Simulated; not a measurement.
# Simulated STM of CO on 2H-WSe2, other site

Aim: Tersoff-Hamann images and vacuum spectra of CO on 2H-WSe2, other site.

Main program and level: unnamed code; plane-wave DFT, PBE-D4, built-in PAW, in the first sound run; inputs show where later runs differ.

## Step 1: The structure

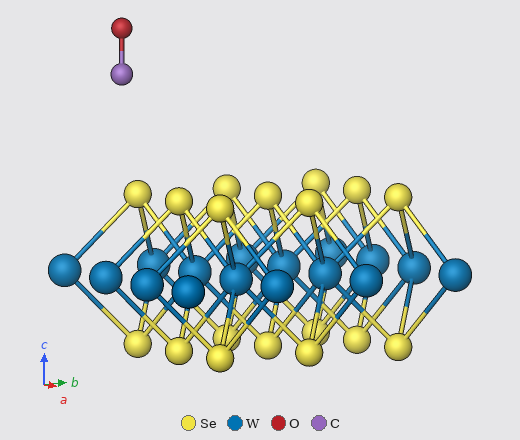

The cell as given, from the side, with the c axis up (selenium yellow, tungsten blue, oxygen red, carbon purple). Bonds to atoms that aren't drawn are left out. Some periodic images of atoms are drawn too.

The cell holds 29 atoms: 18 Se, 9 W, 1 O and 1 C. Cell: a = 9.960 Å, b = 9.960 Å, c = 24.991 Å, α = 90.0°, β = 90.0°, γ = 120.0°. Vacuum lies along c.

## Step 2: Relaxing the slab

The structure is relaxed first, because levels and dipoles at a surface follow the positions of the outer atoms.

Input file input.yaml:

```yaml
crystal:
  lattice:
    - [9.96, 0.0, 0.0]
    - [-4.98, 8.6256130217, 0.0]
    - [0.0, 0.0, 24.9906879359]
  atoms:
    - { symbol: Se, position: [0.11111111, 0.22222222, 0.3401266913] }
    - { symbol: Se, position: [0.11111111, 0.55555556, 0.3401266913] }
    - { symbol: Se, position: [0.11111111, 0.88888889, 0.3401266913] }
    - { symbol: Se, position: [0.44444444, 0.22222222, 0.3401266913] }
    - { symbol: Se, position: [0.44444444, 0.55555556, 0.3401266913] }
    - { symbol: Se, position: [0.44444444, 0.88888889, 0.3401266913] }
    - { symbol: Se, position: [0.77777778, 0.22222222, 0.3401266913] }
    - { symbol: Se, position: [0.77777778, 0.55555556, 0.3401266913] }
    - { symbol: Se, position: [0.77777778, 0.88888889, 0.3401266913] }
    - { symbol: W, position: [0.0, 0.0, 0.4149615247] }
    - { symbol: W, position: [0.0, 0.33333333, 0.4149615247] }
    - { symbol: W, position: [0.0, 0.66666667, 0.4149615247] }
    - { symbol: W, position: [0.33333333, 0.0, 0.4149615247] }
    - { symbol: W, position: [0.33333333, 0.33333333, 0.4149615247] }
    - { symbol: W, position: [0.33333333, 0.66666667, 0.4149615247] }
    - { symbol: W, position: [0.66666667, 0.0, 0.4149615247] }
    - { symbol: W, position: [0.66666667, 0.33333333, 0.4149615247] }
    - { symbol: W, position: [0.66666667, 0.66666667, 0.4149615247] }
    - { symbol: Se, position: [0.11111111, 0.22222222, 0.489796358] }
    - { symbol: Se, position: [0.11111111, 0.55555556, 0.489796358] }
    - { symbol: Se, position: [0.11111111, 0.88888889, 0.489796358] }
    - { symbol: Se, position: [0.44444444, 0.22222222, 0.489796358] }
    - { symbol: Se, position: [0.44444444, 0.55555556, 0.489796358] }
    - { symbol: Se, position: [0.44444444, 0.88888889, 0.489796358] }
    - { symbol: Se, position: [0.77777778, 0.22222222, 0.489796358] }
    - { symbol: Se, position: [0.77777778, 0.55555556, 0.489796358] }
    - { symbol: Se, position: [0.77777778, 0.88888889, 0.489796358] }
    - { symbol: O, position: [0.2222222222, 0.1111111111, 0.6598733087] }
    - { symbol: C, position: [0.2222222222, 0.1111111111, 0.6138425631] }
kpoints:
  mp_grid: { grid: [4, 4, 1] }
hamiltonian:
  xc: pbe
  dispersion: d4
scf:
  occupations: { method: fermi_dirac, width: 0.05 }
  convergence: { dr2_threshold: 1.0e-08 }
efield:
  axis: 3
  dipole_correction: true
  ramp_position: 0.97
  ramp_width: 0.06
relax:
  f_tol: 0.015
  max_steps: 90
  constraints: [{ sites: [0] }]
output:
  write_potential: true
  write_density: true
  volumetric_format: npy
```

Launch:

```
dft run input.yaml --threads 4 --pin off --max-ram 12288MiB --backend cpu --events-out ev --progress --plain --runs-dir out
```

Numbers of over 12 decimals in the logs are rounded to 6 here.

Output:

```text
Warning: crystal.symmetry: narrowed to the stabiliser of the relax constraints — unitary ops 6 → 2; lowered at sites 0, 2, 3 (the operations that carried what is held of a site onto what its image site leaves free; the constrained walk keeps no symmetry that its constraints do not admit)
Engine: dft, aarch64-unknown-linux-gnu
Pseudopotentials: kind: paw
Pseudopotential: Se, paw, valence charge 16, recommended cutoff 420 eV (normal), Se.paw
Pseudopotential: W, paw, valence charge 14, recommended cutoff 420 eV (normal), W.paw
Pseudopotential: O, paw, valence charge 6, recommended cutoff 420 eV (normal), O.paw
Pseudopotential: C, paw, valence charge 4, recommended cutoff 420 eV (normal), C.paw
Functional definition: PBE
  parameter kappa = 0.804
  parameter beta = 0.066725
  exchange = pbe_x(kappa = kappa, mu = beta*pi^2/3)
  correlation = pbe_c(beta = beta)
Crystal: 29 atoms, lattice volume = 2146.978 Å³
Basis set: ecut = 420 eV, 41975 PW (Γ), exchange–correlation on 144×144×360 points (8 copies of the dense FFT grid, shifted against one another)
Bands: 255, of which v1, the nominal top of the filled ones, is band 212 counted from 1 (211 counted from 0)
Symmetry: 2 space group operations
k-points: 7 of 16 (time reversal used)
Non-local potential: Se, projectors of the file, l = 0: 2, l = 1: 2, l = 2: 3, l = 3: 1
Non-local potential: W, projectors of the file, l = 0: 3, l = 1: 2, l = 2: 2, l = 3: 1
Non-local potential: O, projectors of the file, l = 0: 2, l = 1: 2, l = 2: 1
Non-local potential: C, projectors of the file, l = 0: 2, l = 1: 2, l = 2: 1
PAW form: soft (Blöchl's): semilocal exchange-correlation on the pseudo side does not see the compensation charge
PAW one-centre angular grid: Se, 590 points (default); XC on 64 Gauss nodes
PAW one-centre angular grid: W, 590 points (default); XC on 64 Gauss nodes
PAW one-centre angular grid: O, 110 points (default); XC on 64 Gauss nodes
PAW one-centre angular grid: C, 110 points (default); XC on 64 Gauss nodes
Initial density: superposition of atomic densities (neutral atoms: chi_scale 0, normalization atom), corrected by the library's trained network
Initial wavefunctions: pseudopotential atomic-orbital guess
Functional: x = pbe(κ = 0.804, μ = 0.219515), c = pbe(β = 0.066725)
SCF iter   1: F=—  HF=-192743.437989 eV  |F-HF|=—  |Δ(HF+E_count)|=         —  Δρ=2.84e-3  dr2=2.16e-1  ethr=1.77e-3  p=-0.261 e·Å  D=-2.20e-2 V/Å  ΔV_dip=0.55 eV  dr2_dipole=3.22e-2  V_vac-E_F(+/−)=4.98/4.43 eV  ⟨swp⟩=7.0  Hψ=6850  notcnv=0  defer=33
efield: sawtooth ramp at fractional position 0.9700 (set: `efield.ramp_position`, or a place that a band, a saddle search or an elastic batch's reference lends), width 0.0600; the density the first Hamiltonian is built on has a dipole p = -0.261 e·Å; the dipole correction subtracts the counter field D = -2.20e-2 V/Å, which shifts the + side's vacuum level by +0.55 eV against the − side's; the planar-averaged density in the ramp window peaks in size at 1.0e-5 e/Å³
preconditioner: auto → Resta (q_TF=auto, 2.082 Å⁻¹)  ε∞=2.8  [insulator: Δε(μ)=1.080 eV  Ē_g=7.837 eV  σ=0.050 eV  W_gap=1.00  n_scr=334 (ndim 8)  ℏωp=10.4 eV  f_vac=0.692  D(μ)=0.00/eV (n_scr^D=0)  ε∞_Penn≈2.8  vacuum switching on, ρ_ref=4.5e-3 e/Å³]
SCF iter   2: F=—  HF=-192743.470988 eV  |F-HF|=—  |Δ(HF+E_count)|=   3.30e-2  Δρ=2.01e-3  dr2=3.69e-1  ethr=5.10e-5  p=-0.036 e·Å  D=-3.02e-3 V/Å  ΔV_dip=0.08 eV  dr2_dipole=3.35e-2  V_vac-E_F(+/−)=4.66/4.58 eV  ⟨swp⟩=2.4  Hψ=2800  notcnv=0  defer=177
SCF iter   3: F=—  HF=-192743.454120 eV  |F-HF|=—  |Δ(HF+E_count)|=   1.69e-2  Δρ=1.22e-3  dr2=9.59e-2  ethr=5.10e-5  p=-0.110 e·Å  D=-9.24e-3 V/Å  ΔV_dip=0.23 eV  dr2_dipole=2.57e-2  V_vac-E_F(+/−)=4.63/4.39 eV  ⟨swp⟩=2.7  Hψ=2186  notcnv=0  defer=177
SCF iter   4: F=—  HF=-192743.460129 eV  |F-HF|=—  |Δ(HF+E_count)|=   6.01e-3  Δρ=9.44e-4  dr2=6.46e-2  ethr=2.26e-5  p=0.001 e·Å  D=1.04e-4 V/Å  ΔV_dip=-0.00 eV  dr2_dipole=1.29e-3  V_vac-E_F(+/−)=4.41/4.41 eV  ⟨swp⟩=2.6  Hψ=2119  notcnv=0  defer=177
SCF iter   5: F=—  HF=-192743.454987 eV  |F-HF|=—  |Δ(HF+E_count)|=   5.14e-3  Δρ=2.35e-4  dr2=2.24e-3  ethr=1.52e-5  p=0.023 e·Å  D=1.92e-3 V/Å  ΔV_dip=-0.05 eV  dr2_dipole=9.75e-6  V_vac-E_F(+/−)=4.36/4.41 eV  ⟨swp⟩=2.0  Hψ=2312  notcnv=0  defer=161
SCF iter   6: F=—  HF=-192743.456285 eV  |F-HF|=—  |Δ(HF+E_count)|=   1.30e-3  Δρ=7.24e-5  dr2=2.73e-4  ethr=5.28e-7  p=0.030 e·Å  D=2.52e-3 V/Å  ΔV_dip=-0.06 eV  dr2_dipole=2.11e-8  V_vac-E_F(+/−)=4.34/4.40 eV  ⟨swp⟩=2.0  Hψ=2219  notcnv=0  defer=161
SCF iter   7: F=—  HF=-192743.456378 eV  |F-HF|=—  |Δ(HF+E_count)|=   9.35e-5  Δρ=3.75e-5  dr2=8.78e-5  ethr=6.44e-8  p=0.031 e·Å  D=2.61e-3 V/Å  ΔV_dip=-0.07 eV  dr2_dipole=5.03e-7  V_vac-E_F(+/−)=4.33/4.39 eV  ⟨swp⟩=2.0  Hψ=2093  notcnv=0  defer=161
SCF iter   8: F=—  HF=-192743.456350 eV  |F-HF|=—  |Δ(HF+E_count)|=   2.81e-5  Δρ=3.61e-5  dr2=1.05e-4  ethr=2.07e-8  p=0.031 e·Å  D=2.62e-3 V/Å  ΔV_dip=-0.07 eV  dr2_dipole=2.07e-8  V_vac-E_F(+/−)=4.33/4.39 eV  ⟨swp⟩=2.7  Hψ=2098  notcnv=0  defer=161
SCF iter   9: F=—  HF=-192743.456332 eV  |F-HF|=—  |Δ(HF+E_count)|=   1.84e-5  Δρ=7.86e-6  dr2=2.27e-6  ethr=2.07e-8  p=0.031 e·Å  D=2.59e-3 V/Å  ΔV_dip=-0.06 eV  dr2_dipole=3.70e-8  V_vac-E_F(+/−)=4.33/4.39 eV  ⟨swp⟩=2.0  Hψ=2049  notcnv=0  defer=161
SCF iter  10: F=—  HF=-192743.455859 eV  |F-HF|=—  |Δ(HF+E_count)|=   4.73e-4  Δρ=2.46e-6  dr2=1.44e-7  ethr=5.35e-10  p=0.031 e·Å  D=2.59e-3 V/Å  ΔV_dip=-0.06 eV  dr2_dipole=4.00e-9  V_vac-E_F(+/−)=4.33/4.39 eV  ⟨swp⟩=2.1  Hψ=2367  notcnv=0  defer=161
SCF iter  11: F=—  HF=-192743.455861 eV  |F-HF|=—  |Δ(HF+E_count)|=   2.02e-6  Δρ=2.22e-6  dr2=1.24e-7  ethr=3.39e-11  p=0.031 e·Å  D=2.60e-3 V/Å  ΔV_dip=-0.06 eV  dr2_dipole=1.16e-9  V_vac-E_F(+/−)=4.33/4.39 eV  ⟨swp⟩=3.0  Hψ=2316  notcnv=0  defer=161
SCF iter  12: F=—  HF=-192743.455861 eV  |F-HF|=—  |Δ(HF+E_count)|=   2.19e-8  Δρ=7.17e-7  dr2=6.81e-8  ethr=2.92e-11  p=0.031 e·Å  D=2.60e-3 V/Å  ΔV_dip=-0.06 eV  dr2_dipole=9.75e-9  V_vac-E_F(+/−)=4.33/4.39 eV  ⟨swp⟩=3.0  Hψ=2246  notcnv=0  defer=161
SCF iter  13: F=—  HF=-192743.455861 eV  |F-HF|=—  |Δ(HF+E_count)|=   2.42e-8  Δρ=4.13e-7  dr2=1.78e-8  ethr=1.61e-11  p=0.031 e·Å  D=2.60e-3 V/Å  ΔV_dip=-0.06 eV  dr2_dipole=4.28e-9  V_vac-E_F(+/−)=4.33/4.39 eV  ⟨swp⟩=2.0  Hψ=2021  notcnv=0  defer=161
[...]
SCF iter   4: F=—  HF=-192748.701514 eV  |F-HF|=—  |Δ(HF+E_count)|=   2.88e-6  Δρ=9.72e-6  dr2=2.22e-6  ethr=4.74e-9  p=0.000 e·Å  D=3.91e-5 V/Å  ΔV_dip=-0.00 eV  dr2_dipole=4.63e-8  V_vac-E_F(+/−)=4.34/4.34 eV  ⟨swp⟩=2.0  Hψ=2193  notcnv=0  defer=146
SCF iter   5: F=—  HF=-192748.701513 eV  |F-HF|=—  |Δ(HF+E_count)|=   1.19e-7  Δρ=4.74e-6  dr2=5.06e-7  ethr=5.23e-10  p=0.000 e·Å  D=3.76e-5 V/Å  ΔV_dip=-0.00 eV  dr2_dipole=4.91e-9  V_vac-E_F(+/−)=4.34/4.34 eV  ⟨swp⟩=3.0  Hψ=2204  notcnv=0  defer=146
SCF iter   6: F=—  HF=-192748.701513 eV  |F-HF|=—  |Δ(HF+E_count)|=   1.25e-9  Δρ=1.70e-6  dr2=1.94e-7  ethr=1.19e-10  p=0.000 e·Å  D=4.10e-5 V/Å  ΔV_dip=-0.00 eV  dr2_dipole=2.16e-8  V_vac-E_F(+/−)=4.34/4.34 eV  ⟨swp⟩=2.6  Hψ=2212  notcnv=0  defer=146
SCF iter   7: F=-192748.701514 eV  HF=-192748.701513 eV  |F-HF|=7.95e-8  |Δ(HF+E_count)|=   2.45e-8  Δρ=5.30e-7  dr2=5.17e-9  ethr=2.36e-12  p=0.000 e·Å  D=3.52e-5 V/Å  ΔV_dip=-0.00 eV  dr2_dipole=1.42e-12  V_vac-E_F(+/−)=4.34/4.34 eV  ⟨swp⟩=8.6  Hψ=10951  notcnv=0
SCF 36 converged in 7 iterations: F = -192748.701514 eV  dr2 = 5.17e-9
relax step  36: F+E_penalty+E_count = -192748.70151352 eV  Δ(F+E_penalty+E_count) = -4.827e-5 eV  max|allowed force component| = 1.868e-3 eV/Å  Δτ_max = 0.0028 Å  (7 SCF iters, accepted)
NSCF: frozen V_eff on 7 k-points
the band table was solved once a step of the walk had ended and its energy, with any forces and stress, was formed, with the checks that follow a solve (7557 applications of the Hamiltonian). They found nothing against the state; the energy, forces and stress were not computed again (output.eigenvalues in the input reference)
WARN: The output density's exchange-correlation potential varies sharply where the density is thin. Do not read a vacuum level from v_tot or v_xc, or from such a field of the output density. On a cell that repeats whose density bears no net charge and no dipole along the vacuum's axis use v_es (v_loc + v_h of the components); under efield.dipole_correction with no amplitude use v_es + v_field, which holds any externa [...]
SCF converged after 7 iterations
Free energy (F): -192748.701514 eV
Harris-Foulkes:  -192748.701513 eV  (|F-HF|=7.95e-8)
Internal energy: -192748.701513 eV  (E = F + TS)
E sigma→0 (E₀):  -192748.701513 eV
Entropy (-TS):   -0.000000 eV (-0.000 meV/atom)
Fermi energy:    0.278335 eV
Dipole field:    D = 0.000036 V/Å  (p = 0.000423 e·Å, saw-weighted, corrected)
Work function:   Φ+ = 4.3375 eV   Φ− = 4.3384 eV
Levels:          The Fermi level and band energies are counted from a zero that moves with the ramp; work functions are not
--- Per-component energies (eV) ---
  E_band       = -13105.839414
  E_kinetic    = 6445.440858
  E_local      = -527636.250547  (includes V_loc(G=0)·N_el)
  E_nonlocal   = -10631.101394
  E_hartree    = 260009.448367
  E_xc         = -4399.266573
  E_vxc        = -4068.921784  (∫ρ·V_xc dr)
  E_paw        = -111726.916501  (= ΣΔE_a)
  E_vpaw       = 2766.068586  (= ΣTr[D̂ρ^β])
  E_aug_tail   = -0.008733  (compensation charges beyond the density's cutoff)
  E_efield     = 0.000000  (sawtooth field / dipole correction)
  E_vefield    = 0.033378  (∫n·V_field dr)
  E_ewald      = 195200.139130
  E_disp       = -10.186119  (pairwise vdW)
  E_smearing   = -0.000000  (= −TS)
  E_closure    = -0.000000  (closes the sum)
  Σ components = -192748.701514   (vs F -192748.701514, Δ=0.00e0)
--- Forces (eV/Å), atoms counted from 1 ---
  atom   1  Se     0.00084599    -0.00048843     0.00136230
  atom   2  Se     0.00093557    -0.00015654     0.00084602
  atom   3  Se    -0.00087728     0.00129498     0.00029299
  atom   4  Se    -0.00156013     0.00011226     0.00029299
  atom   5  Se     0.00033937    -0.00082787     0.00012337
  atom   6  Se     0.00005673    -0.00003275     0.00086658
  atom   7  Se     0.00060335    -0.00073196     0.00084602
  atom   8  Se    -0.00120764     0.00069723     0.00039659
  atom   9  Se     0.00088664     0.00012003     0.00012337
  atom  10  W     -0.00035410     0.00067140     0.00016646
  atom  11  W      0.00091903    -0.00053061     0.00007075
  atom  12  W      0.00022263     0.00007815    -0.00036291
  atom  13  W     -0.00025897     0.00014952    -0.00036443
  atom  14  W     -0.00075850    -0.00002904     0.00016646
  atom  15  W      0.00104815     0.00004014     0.00006525
  atom  16  W      0.00048931    -0.00092780     0.00006525
  atom  17  W      0.00004363    -0.00023188    -0.00036291
  atom  18  W     -0.00125697     0.00072571     0.00005917
  atom  19  Se     0.00099328    -0.00057347    -0.00049523
  atom  20  Se     0.00090350    -0.00008323    -0.00054377
  atom  21  Se    -0.00175926    -0.00005575    -0.00186829
  atom  22  Se    -0.00083135     0.00155144    -0.00186829
  atom  23  Se     0.00019112    -0.00070919    -0.00014505
  atom  24  Se     0.00015599    -0.00009006     0.00027149
  atom  25  Se     0.00052383    -0.00074084    -0.00054377
  atom  26  Se    -0.00102682     0.00059284     0.00017320
  atom  27  Se     0.00070974     0.00018907    -0.00014505
  atom  28  O      0.00107400    -0.00062007    -0.00007556
  atom  29  C     -0.00104947     0.00060591     0.00056817
  max |Σ_I F_I| component: 1.88e-5 eV/Å
--- Band table (eV; the first three rows and the last of 7) ---
  k-point 0: bands = [... 208 lower, -1.6806, -0.7726, -0.4890, -0.4884, 1.0473, 1.0478, 1.6534, 1.6542, ... 39 higher]
  k-point 1: bands = [... 208 lower, -1.2807, -0.8110, -0.7085, -0.7080, 1.3418, 1.3429, 1.3653, 1.3712, ... 39 higher]
  k-point 2: bands = [... 208 lower, -1.0095, -1.0088, -1.0075, -0.9987, 1.2194, 1.2265, 1.6217, 1.6321, ... 39 higher]
  k-point 6: bands = [... 208 lower, -1.0098, -1.0094, -1.0069, -0.9992, 1.2214, 1.2240, 1.6235, 1.6357, ... 39 higher]
--- Relaxed structure (36 steps of the walk, 30 accepted, 0 SCFs on fresh bases) ---
  F+E_penalty+E_count = -192748.70151352 eV   max|allowed force component| = 1.868e-3 eV/Å
  atoms:
    - { symbol: Se, position: [0.111111, 0.222222, 0.340127] }
    - { symbol: Se, position: [0.111162, 0.555504, 0.340122] }
    - { symbol: Se, position: [0.111193, 0.888963, 0.340186] }
    - { symbol: Se, position: [0.444370, 0.222140, 0.340186] }
    - { symbol: Se, position: [0.444412, 0.555580, 0.340170] }
    - { symbol: Se, position: [0.444383, 0.888951, 0.340183] }
    - { symbol: Se, position: [0.777829, 0.222171, 0.340122] }
    - { symbol: Se, position: [0.777752, 0.555581, 0.340089] }
    - { symbol: Se, position: [0.777754, 0.888921, 0.340170] }
    - { symbol: W, position: [-1.222760151729637e-5, 0.000131972, 0.407019] }
    - { symbol: W, position: [3.741821912336962e-5, 0.333296, 0.407001] }
    - { symbol: W, position: [-7.143864667480404e-5, 0.666481, 0.406935] }
    - { symbol: W, position: [0.333356, -2.3107703916075593e-5, 0.407100] }
    - { symbol: W, position: [0.333201, 0.333346, 0.407019] }
    - { symbol: W, position: [0.333293, 0.666699, 0.407016] }
    - { symbol: W, position: [0.666634, 4.048554759272881e-5, 0.407016] }
    - { symbol: W, position: [0.666853, 0.333405, 0.406935] }
    - { symbol: W, position: [0.666679, 0.666654, 0.407004] }
    - { symbol: Se, position: [0.111076, 0.222257, 0.473933] }
    - { symbol: Se, position: [0.111061, 0.555524, 0.473867] }
    - { symbol: Se, position: [0.110682, 0.888557, 0.473761] }
    - { symbol: Se, position: [0.444777, 0.222652, 0.473761] }
    - { symbol: Se, position: [0.444429, 0.555587, 0.473873] }
    - { symbol: Se, position: [0.444528, 0.888806, 0.473918] }
    - { symbol: Se, position: [0.777809, 0.222272, 0.473867] }
    - { symbol: Se, position: [0.777822, 0.555511, 0.473830] }
    - { symbol: Se, position: [0.777747, 0.888905, 0.473873] }
    - { symbol: O, position: [0.345069, -0.011735, 0.607003] }
    - { symbol: C, position: [0.280701, 0.052632, 0.597381] }
```

Run time: 1.6 h. Hardware: 4 threads of Arm Neoverse V1, shared host; peak memory 10 GiB; 6.3 h of CPU time.

The steps of the relaxation (22 of 36):

| step | energy less that of the first step (eV) | largest force component (eV/Å) |
| --- | --- | --- |
| 1 | 0.0000 | 2.6580 |
| 3 | -5.1640 | 0.1925 |
| 4 | -5.2016 | 0.3402 |
| 6 | -5.1714 | 2.5542 |
| 8 | -5.2057 | 0.4790 |
| 9 | -5.2056 | 0.6946 |
| 11 | -5.2083 | 0.1024 |
| 13 | -5.1986 | 1.5672 |
| 14 | -5.2120 | 0.1605 |
| 16 | -5.2115 | 0.9357 |
| 18 | -5.2173 | 0.2595 |
| 19 | -5.2194 | 0.3212 |
| 21 | -5.2258 | 0.0203 |
| 23 | -5.2177 | 1.4661 |
| 24 | -5.2327 | 0.0313 |
| 26 | -5.2365 | 0.4360 |
| 28 | -5.2415 | 0.0292 |
| 29 | -5.2423 | 0.4929 |
| 31 | -5.2444 | 0.0104 |
| 33 | -5.2455 | 0.1207 |
| 34 | -5.2456 | 0.0154 |
| 36 | -5.2457 | 0.0019 |

Relaxation steps 6, 9, 13, 16, 23, 30 were tried and not accepted.

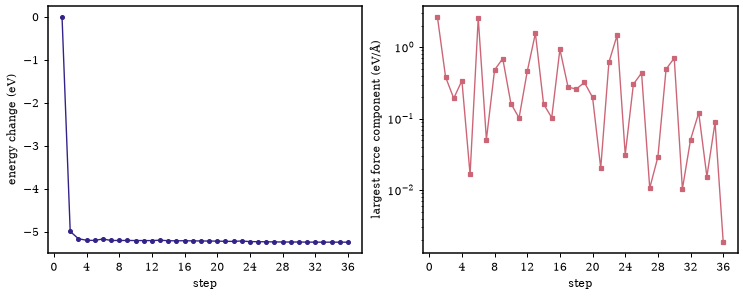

Energy and largest force along the relaxation.

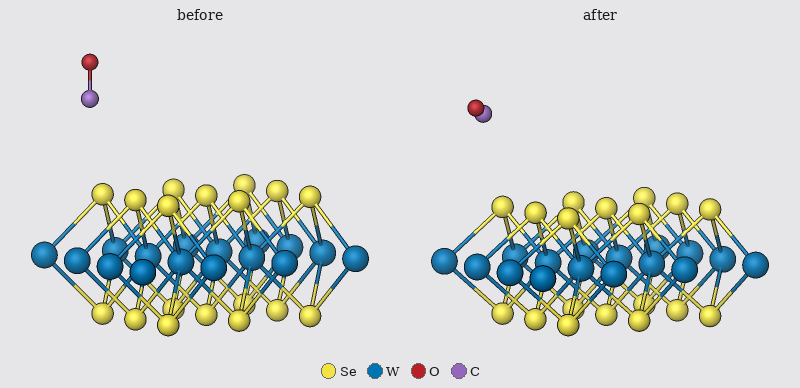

The structure before and after the relaxation, drawn at the same scale. Bonds to atoms that aren't drawn are left out.

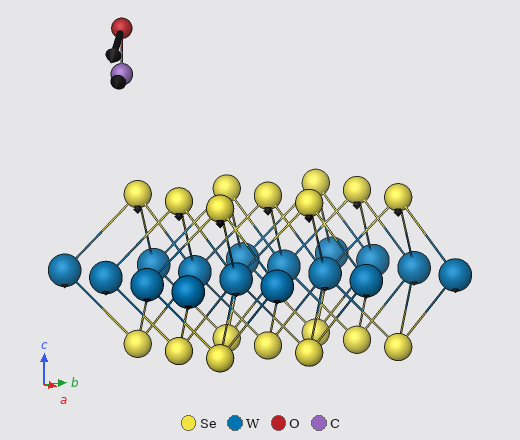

Displacements in the relaxation, scaled; the longest in the cell stands for 2.50 Å. Bonds to atoms that aren't drawn are left out. Some periodic images of atoms are drawn too.

The atoms that moved most (Å):

| atom | dx | dy | dz | length |
| --- | --- | --- | --- | --- |
| O28 | 1.835 | -1.060 | -1.321 | 2.497 |
| C29 | 0.874 | -0.504 | -0.411 | 1.089 |
| Se22 | 0.001 | 0.004 | -0.401 | 0.401 |
| Se21 | -0.003 | -0.003 | -0.401 | 0.401 |
| Se26 | 0.001 | 0.000 | -0.399 | 0.399 |
| Se25 | 0.000 | 0.000 | -0.398 | 0.398 |
| Se20 | 0.000 | 0.000 | -0.398 | 0.398 |
| Se27 | 0.000 | 0.000 | -0.398 | 0.398 |

Numbers from this step:

```
dipole along the normal : 4.23e-4 e·Å
```

The relaxation took 36 steps and lowered the energy by 5.2 eV; the largest force on the free atoms ends at 0.0019 eV/Å.

The gap is 1.54 eV.

(Continued in part 2 of 3.)

[Logs are printed without paths, hosts, clocks, repeated set-up lines and the standing remarks that a program may print on its own settings, such as how far it seeks lower states.]

[Hosts, paths, dates, database ids (printed as entryN), source tags and the programs' standing remarks are cut or masked in the printed files.]
